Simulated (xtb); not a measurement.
**C2H3BBrCl (SMILES C=C(Cl)BBr): GFN2-xTB**

Aim: energy and gradient of C2H3BBrCl. 

The results are computed with xtb 6.7.1.

9 further runs of the same task are left out: 9 set aside as unsound or not needed.

### 1 The system as given

The species is C2H3BBrCl (8 atoms), meant as a singlet with charge 0. As SMILES, `C=C(Cl)BBr`. Geometry: optimised at GFN2-xTB. This is one conformer, not always the lowest.

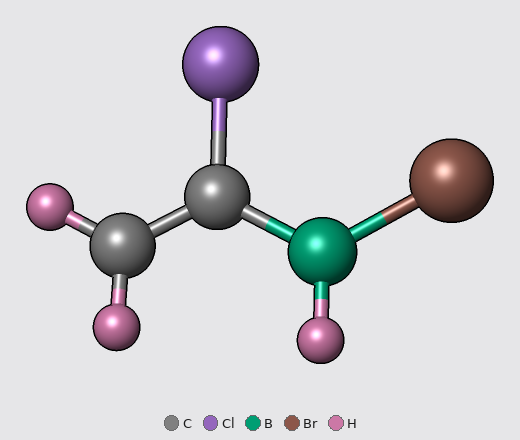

The structure, seen from a chosen angle (carbon grey, chlorine purple, boron teal, bromine brown, hydrogen pink).

### 2 Energy and forces at GFN2-xTB

The input, input.xyz:

```xyz
8
start
C      0.960056     0.804369     0.492483
C      0.079152    -0.193434     0.366801
Cl    -0.017961    -1.358025     1.671243
B     -0.845244    -0.360353    -0.866540
Br    -2.043154    -1.765553    -0.995111
H      1.598779     0.911098     1.353447
H      1.055634     1.544191    -0.283255
H     -0.787263     0.417698    -1.739059
```

Command:

```console
$ xtb --acc 0.01 --grad --gfn 2 --parallel 1 -- input.xyz > run.log 2> xtb.err
```

Output:

```text
* xtb version 6.7.1
[...]
          :  # basis functions                  35          :
[...]
          :  # electrons                        28          :
[...]
          :  Hamiltonian                  GFN2-xTB          :
[...]
          :  net charge                          0          :
          :  unpaired electrons                  0          :
[...]
   *** convergence criteria satisfied after 22 iterations ***
[...]
         ::                     SUMMARY                     ::
         :::::::::::::::::::::::::::::::::::::::::::::::::::::
         :: total energy             -15.678803077060 Eh    ::
         :: gradient norm              0.000031518688 Eh/a0 ::
         :: HOMO-LUMO gap              2.785680513951 eV    ::
         ::.................................................::
         :: SCC energy               -15.805092733944 Eh    ::
         :: -> isotropic ES            0.029583672620 Eh    ::
         :: -> anisotropic ES         -0.001506804684 Eh    ::
         :: -> anisotropic XC         -0.008445648751 Eh    ::
         :: -> dispersion             -0.005827139961 Eh    ::
         :: repulsion energy           0.126289656884 Eh    ::
         :: add. restraining           0.000000000000 Eh    ::
         :: total charge              -0.000000000000 e     ::
         :::::::::::::::::::::::::::::::::::::::::::::::::::::
[...]
        14        2.0000           -0.4184479             -11.3865 (HOMO)
        15                         -0.3160760              -8.6009 (LUMO)
[...]
     #   Z          covCN         q      C6AA      α(0)
     1   6 C        2.894    -0.080    29.986     8.978
     2   6 C        2.799     0.015    27.674     8.618
     3  17 Cl       0.980    -0.169   104.460    15.636
     4   5 B        2.703     0.306    16.975     6.912
     5  35 Br       0.899    -0.138   188.722    22.150
     6   1 H        0.926     0.076     2.022     2.224
     7   1 H        0.926     0.067     2.117     2.275
     8   1 H        0.939    -0.077     4.823     3.434
[...]
molecular dipole:
                 x           y           z       tot (Debye)
 q only:        0.385       0.824      -0.428
   full:        1.080       1.361      -0.007       4.415
molecular quadrupole (traceless):
[...]
          | TOTAL ENERGY              -15.678803077060 Eh   |
          | GRADIENT NORM               0.000031518688 Eh/α |
          | HOMO-LUMO GAP               2.785680513951 eV   |
           -------------------------------------------------
[...]
```

Standard error:

```text
normal termination of xtb
```

It took 0.05 s on 1 thread of Intel Xeon at 2.70GHz, shared host.

### 3 Outcome

Level: GFN2-xTB.

```
                      quantity          value
                  total energy   -15.67880 Eh
                 dipole moment         4.42 D
                   HOMO energy      -11.39 eV
                   LUMO energy       -8.60 eV
                 HOMO–LUMO gap        2.79 eV
             dispersion energy  -15.30 kJ/mol
      largest force on an atom     0.001 eV/Å
mean polarisability (D4 model)     70.2 bohr³
```
